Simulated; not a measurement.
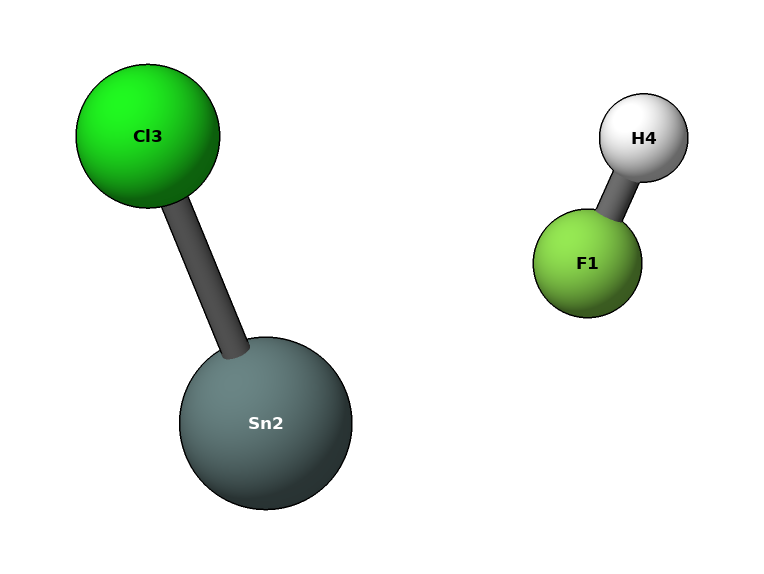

The questions are on Mulliken charges. Charge +1, singlet. The geometry was computed by an optimisation with PBE0-D4/def2-TZVP. No frequency run is at hand to confirm it as a minimum. Properties computed with RKS PBE0-D4/def2-TZVP, core potentials on Sn.

Question: Which atom carries the highest charge (most positive or least negative)?

Answer: Sn2 (1.10 e).

Question: And the lowest?

Answer: F1 (−0.37 e).

Give the Mulliken charges atom by atom.

```csv
atom,value (e)
F1,−0.37
Sn2,1.10
Cl3,−0.20
H4,0.47
```

Mulliken values depend strongly on the basis set and can even reverse the polarity of a bond.

Timing: the PBE0-D4/def2-TZVP run behind this (4 atoms in its input) needed 16 s of wall time on 2 threads of AMD EPYC 7R43. The host was shared, so the time is rough. The program was a development build.
